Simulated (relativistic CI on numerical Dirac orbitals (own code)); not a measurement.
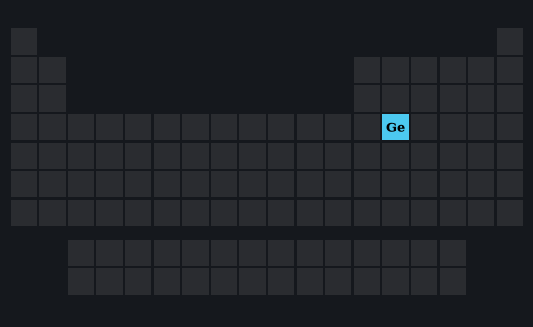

**Figure 1.** The place of germanium in the periodic table.

## Relativistic CI calculation for Ge⁺

System: Ge⁺.
Method: Dirac-Coulomb-Breit CI, KLI orbitals optimised for each configuration, model QED (radiative potential, 1s self-energy scaled to tabulated hydrogen-like ionisation energies), numerical settings as typed (relativistic CI on numerical Dirac orbitals, in-house).

## Input
```
atom Ge  Z=32  charge=0  electrons=32
nucleus A=74  rms_radius_fm=4.0742
hamiltonian dirac-coulomb  breit=on  qed=on  c_scale=1
orbitals kli  potential=per-configuration
slater_scale 1
correlation none
mixing on
grid step=0.0125 r_max=74.5
scf mixing=0.4 start=green max_iterations=77 tolerance=2e-08 node_fill=0.05
configurations
  [Ar] 3d10 4s2 4p
end
```

Launched within a batch (the task file carries these settings):
```bash
python <driver script> task.json out
```

The program writes its results to a structured record and prints no log; tables and figures of this report are taken from that record.

## Outcome

```
quantity                      value
 outcome     refused by the program
hardware  1 CPU thread, shared host
```

## Diagnosis

The input is odd on purpose: charge. The program refused the input; the driver noted: configuration [Ar] 3d10 4s2 4p has 31 electrons, the ion has 32.
